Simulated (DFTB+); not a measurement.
**C7H16 (2-methylhexane): a chain of runs**

We compute energy and gradient (GFN1-xTB), then energy and gradient (GFN1-xTB), then energy and forces (GFN1-xTB), then energy and gradient (GFN1-xTB) of C7H16 (2-methylhexane). The setting varied is the angular grid. 

The results are computed with DFTB+ 25.1.

1 further run of the same task is left out (set aside as unsound or not needed).

**1. The molecule**

C7H16: 23 atoms, total charge 0, spin state singlet. As SMILES, `CCCCC(C)C`. The shape is that of a PBE0-D4/def2-TZVP optimisation. This is one conformer, not always the lowest.

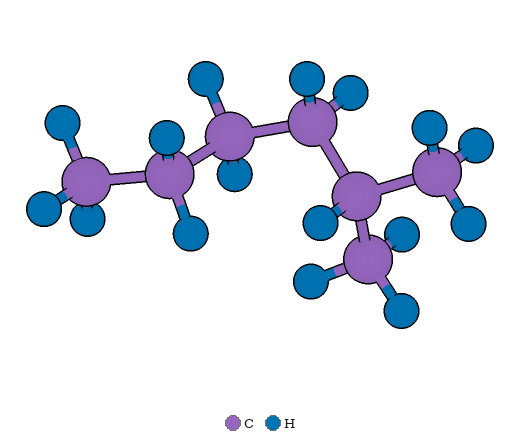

The structure, seen from a chosen angle (carbon purple, hydrogen blue).

**2. Energy and forces at GFN1-xTB (COSMO acetone, angular grid 50, radii scaling 1.1) (run 2)**

File dftb_in.hsd:

```
Geometry = {
  TypeNames = {
    "C" "H"
  }
  TypesAndCoordinates [Angstrom] = {
    1 -2.360600 -1.706700 1.385400
    1 -1.617300 -0.587700 0.676900
    1 -0.571200 -1.105000 -0.298200
    1 0.128500 -0.021200 -1.107500
    1 0.887900 1.033000 -0.303600
    1 1.958200 0.417200 0.585600
    1 1.498400 2.063900 -1.241700
    2 -3.104800 -1.318200 2.084500
    2 -1.670800 -2.338600 1.952300
    2 -2.880000 -2.349800 0.669200
    2 -1.143100 0.059700 1.422100
    2 -2.330700 0.046200 0.136600
    2 0.167700 -1.701400 0.249300
    2 -1.053400 -1.801300 -0.994300
    2 0.832600 -0.495200 -1.803500
    2 -0.615000 0.489500 -1.732100
    2 0.170100 1.555000 0.341300
    2 1.535300 -0.263600 1.327700
    2 2.510900 1.190700 1.125000
    2 2.679100 -0.149300 -0.013300
    2 2.233700 1.595900 -1.904500
    2 0.735800 2.531400 -1.870300
    2 2.008800 2.855400 -0.686900
  }
}

Hamiltonian = xTB {
  Method = "GFN1-xTB"
  Solvation = Cosmo {
    Solvent = fromName {
      "acetone"
    }
    RadiiScaling = {
      C = 1.1
      H = 1.1
    }
    AngularGrid = 50
    FreeEnergyShift [kcal/mol] = 0.0
    Solver = DomainDecomposition {
      MaxMoment = 10
      Accuracy = 1e-08
    }
  }
}

Analysis = {
  PrintForces = Yes
}

Options = {
  WriteResultsTag = Yes
}

ParserOptions = {
  ParserVersion = 14
}
```

Run with:

```
$ dftb+ > dftb.out
```

Standard output:

```text
|  DFTB+ development version (commit: a23bfb2)

Reading input file 'dftb_in.hsd'
Parser version: 14

--------------------------------------------------------------------------------

Processed input in HSD format written to 'dftb_pin.hsd'

Starting initialization...
--------------------------------------------------------------------------------
OpenMP threads:              1
Chosen random seed:          1909364
Current stacksize:           unlimited
Mode:                        Static calculation
Self consistent charges:     Yes
SCC-tolerance:                 0.100000E-04
Max. scc iterations:                    100
Shell resolved Hubbard:      Yes
Spin polarisation:           No
Nr. of up electrons:            22.000000
Nr. of down electrons:          22.000000
Periodic boundaries:         No
Electronic solver:           Relatively robust
Mixer:                       Broyden mixer
Mixing parameter:                  0.200000
Nr. of chrg. vec. in memory:            100
Max. SCC-cycles:                        100
tblite library version:      0.3.0
-> parametrization:          GFN1-xTB
-> repulsion:                Yes
-> dispersion:               Yes
-> halogen bonding:          Yes
-> electrostatics:           Yes
   -> isotropic:             Yes
   -> anisotropic:           No
   -> third-order:           Yes
Electronic temperature:              0.950045E-03 H      0.258520E-01 eV
Initial charges:             Set automatically (system chrg:   0.000E+00)
Included shells:             C:  s, p
                             H:  s, s2
Solvation:                   conductor like screening model
Dielectric constant:           2.070000E+01
Free energy shift:             0.000000E+00 H      0.000000E+00 eV
Grid points:                   1.150000E+03 total            50 per atom
Solver:                      domain decomposition
SASA model:                  No
Solvated fields rescaled:    Yes
Extra options:
                             Mulliken analysis
                             Force calculation
Force type                   original

--------------------------------------------------------------------------------

***  Geometry step: 0

 iSCC Total electronic   Diff electronic      SCC error
    1   -0.23785184E+02    0.00000000E+00    0.10989211E+01
    2   -0.23785322E+02   -0.23785184E+02    0.87255098E+00
    3   -0.23785319E+02   -0.13854438E-03    0.28703215E-01
    4   -0.23785372E+02    0.38503251E-05    0.10057899E-01
    5   -0.23785382E+02   -0.53471832E-04    0.88355175E-03
    6   -0.23785382E+02   -0.10036195E-04    0.28439504E-03
    7   -0.23785382E+02   -0.13899719E-06    0.12379815E-03
    8   -0.23785382E+02    0.11487344E-09    0.13876850E-04
    9   -0.23785382E+02   -0.18578348E-08    0.16034580E-05

Total Energy:                      -23.4604742088 H         -638.3920 eV
Extrapolated to 0K:                -23.4604742088 H         -638.3920 eV
Total Mermin free energy:          -23.4604742088 H         -638.3920 eV
Force related energy:              -23.4604742088 H         -638.3920 eV

Cavity information written to dftbp.cosmo

--------------------------------------------------------------------------------
--------------------------------------------------------------------------------
Pre-SCC initialisation                 +       0.01 (  1.9%)       0.01 (  1.4%)
SCC                                    +       0.63 ( 89.8%)       0.84 ( 91.2%)
Post-SCC processing                    +       0.05 (  7.0%)       0.06 (  6.4%)
--------------------------------------------------------------------------------
Missing                                +       0.01 (  1.3%)       0.01 (  1.0%)
Total                                  =       0.70 (100.0%)       0.92 (100.0%)
--------------------------------------------------------------------------------
```

detailed.out:

```text
Fermi distribution function

Calculation with static geometry

********************************************************************************
 iSCC Total electronic   Diff electronic      SCC error
    9   -0.23785382E+02   -0.18578348E-08    0.16034580E-05
********************************************************************************

 Total charge:    -0.00000000

 Atomic gross charges (e)
 Atom           Charge
    1      -0.08721007
    2      -0.04432978
    3      -0.05081936
    4      -0.05816011
    5      -0.00505172
    6      -0.09704784
    7      -0.09376962
    8       0.03145836
    9       0.02812500
   10       0.02824488
   11       0.02299179
   12       0.02274711
   13       0.02319504
   14       0.02642904
   15       0.02603260
   16       0.02621560
   17       0.01944426
   18       0.03155756
   19       0.03153105
   20       0.02791266
   21       0.02784893
   22       0.03121634
   23       0.03143828

Nr. of electrons (up):     44.00000000
Atom populations (up)
 Atom       Population
    1       4.08721007
    2       4.04432978
    3       4.05081936
    4       4.05816011
    5       4.00505172
    6       4.09704784
    7       4.09376962
    8       0.96854164
    9       0.97187500
   10       0.97175512
   11       0.97700821
   12       0.97725289
   13       0.97680496
   14       0.97357096
   15       0.97396740
   16       0.97378440
   17       0.98055574
   18       0.96844244
   19       0.96846895
   20       0.97208734
   21       0.97215107
   22       0.96878366
   23       0.96856172

l-shell populations (up)
 Atom Sh.   l       Population
    1   1   0       1.00753372
    1   2   1       3.07967635
    2   1   0       1.02604846
    2   2   1       3.01828133
    3   1   0       1.03017902
    3   2   1       3.02064034
    4   1   0       1.03502538
    4   2   1       3.02313472
    5   1   0       1.04899123
    5   2   1       2.95606049
    6   1   0       1.01192545
    6   2   1       3.08512239
    7   1   0       1.01262030
    7   2   1       3.08114932
    8   1   0       0.95463402
    8   2   0       0.01390762
    9   1   0       0.95830517
    9   2   0       0.01356982
   10   1   0       0.95807393
   10   2   0       0.01368119
   11   1   0       0.95927576
   11   2   0       0.01773245
   12   1   0       0.96160859
   12   2   0       0.01564431
   13   1   0       0.95966550
   13   2   0       0.01713947
   14   1   0       0.95679621
   14   2   0       0.01677475
   15   1   0       0.95817780
   15   2   0       0.01578960
   16   1   0       0.95771684
   16   2   0       0.01606756
   17   1   0       0.96119502
   17   2   0       0.01936072
   18   1   0       0.95361884
   18   2   0       0.01482360
   19   1   0       0.95452667
   19   2   0       0.01394228
   20   1   0       0.95933667
   20   2   0       0.01275067
   21   1   0       0.95895303
   21   2   0       0.01319804
   22   1   0       0.95501886
   22   2   0       0.01376480
   23   1   0       0.95475464
   23   2   0       0.01380707

Orbital populations (up)
 Atom Sh.   l   m       Population  Label
    1   1   0   0       1.00753372  s
    1   2   1  -1       1.01726892  p_y
    1   2   1   0       1.03182786  p_z
    1   2   1   1       1.03057956  p_x
    2   1   0   0       1.02604846  s
    2   2   1  -1       1.00699166  p_y
    2   2   1   0       1.00714143  p_z
    2   2   1   1       1.00414824  p_x
    3   1   0   0       1.03017902  s
    3   2   1  -1       1.01043696  p_y
    3   2   1   0       1.00495421  p_z
    3   2   1   1       1.00524917  p_x
    4   1   0   0       1.03502538  s
    4   2   1  -1       0.99148477  p_y
    4   2   1   0       1.01736307  p_z
    4   2   1   1       1.01428687  p_x
    5   1   0   0       1.04899123  s
    5   2   1  -1       0.98203786  p_y
    5   2   1   0       0.98530950  p_z
    5   2   1   1       0.98871313  p_x
    6   1   0   0       1.01192545  s
    6   2   1  -1       1.03553163  p_y
    6   2   1   0       1.02687561  p_z
    6   2   1   1       1.02271515  p_x
    7   1   0   0       1.01262030  s
    7   2   1  -1       1.02036368  p_y
    7   2   1   0       1.02559293  p_z
    7   2   1   1       1.03519271  p_x
    8   1   0   0       0.95463402  s
    8   2   0   0       0.01390762  s2
    9   1   0   0       0.95830517  s
    9   2   0   0       0.01356982  s2
   10   1   0   0       0.95807393  s
   10   2   0   0       0.01368119  s2
   11   1   0   0       0.95927576  s
   11   2   0   0       0.01773245  s2
   12   1   0   0       0.96160859  s
   12   2   0   0       0.01564431  s2
   13   1   0   0       0.95966550  s
   13   2   0   0       0.01713947  s2
   14   1   0   0       0.95679621  s
   14   2   0   0       0.01677475  s2
   15   1   0   0       0.95817780  s
   15   2   0   0       0.01578960  s2
   16   1   0   0       0.95771684  s
   16   2   0   0       0.01606756  s2
   17   1   0   0       0.96119502  s
   17   2   0   0       0.01936072  s2
   18   1   0   0       0.95361884  s
   18   2   0   0       0.01482360  s2
   19   1   0   0       0.95452667  s
   19   2   0   0       0.01394228  s2
   20   1   0   0       0.95933667  s
   20   2   0   0       0.01275067  s2
   21   1   0   0       0.95895303  s
   21   2   0   0       0.01319804  s2
   22   1   0   0       0.95501886  s
   22   2   0   0       0.01376480  s2
   23   1   0   0       0.95475464  s
   23   2   0   0       0.01380707  s2

Fermi level:                        -0.2958087571 H           -8.0494 eV
Band energy:                       -24.0259331328 H         -653.7789 eV
TS:                                  0.0000000000 H            0.0000 eV
Band free energy (E-TS):           -24.0259331328 H         -653.7789 eV
Extrapolated E(0K):                -24.0259331328 H         -653.7789 eV
Input / Output electrons (q):     44.0000000000     44.0000000000

Energy H0:                         -23.7853453851 H         -647.2322 eV
Energy SCC:                          0.0003633553 H            0.0099 eV
Solvation energy:                   -0.0004002042 H           -0.0109 eV
Total Electronic energy:           -23.7853822340 H         -647.2332 eV
Repulsive energy:                    0.3340114942 H            9.0889 eV
Halogen correction energy:           0.0000000000 H            0.0000 eV
Total energy:                      -23.4604742088 H         -638.3920 eV
Extrapolated to 0:                 -23.4604742088 H         -638.3920 eV
Total Mermin free energy:          -23.4604742088 H         -638.3920 eV
Force related energy:              -23.4604742088 H         -638.3920 eV

Non-constrained calculation

SCC converged

Total Forces
    1     -0.002573938783     -0.008732401069      0.002529365067
    2     -0.003310697205      0.012018571559      0.001647413118
    3      0.002940234839     -0.011977698757      0.001188398759
    4      0.000239853271      0.001390096937     -0.011161893200
    5     -0.005979948785      0.002953716996      0.007347311073
    6      0.009222632224     -0.004687942486      0.002947690581
    7      0.005652089598      0.004345574338     -0.007613517234
    8      0.001503526098      0.001951136874     -0.001537288356
    9      0.000309771417      0.001486231472     -0.000804829548
   10      0.000733782378      0.001486139161     -0.000247671321
   11      0.000821906301     -0.001065929228      0.001397367601
   12     -0.001261116288     -0.001231359865     -0.000540083961
   13      0.000867388651      0.000849300348      0.000699678553
   14     -0.000459935227      0.001295400522     -0.001469798979
   15     -0.000497807222     -0.001843671321      0.001150382977
   16     -0.000582721862      0.000467592969      0.001154212175
   17     -0.001084397685      0.001367857423      0.001547873338
   18     -0.001175886742      0.001605660738     -0.001315615131
   19     -0.001581240025      0.000210511744     -0.001110228105
   20     -0.001197330471      0.000889194507      0.000448717298
   21     -0.001056909321      0.000167145081      0.001082546940
   22     -0.000161692832     -0.001288759529      0.001824236265
   23     -0.001367562329     -0.001656368414      0.000835732089

Maximal derivative component:        0.120186E-01 au

Dipole moment:   -0.01947556    0.00880784   -0.01311324 au
Dipole moment:   -0.04950194    0.02238731   -0.03333052 Debye
```

Run time: 1 s. Hardware: 1 thread of Intel Xeon at 2.50GHz (Skylake/Cascade Lake), shared host.

[end of part 1 of 3]
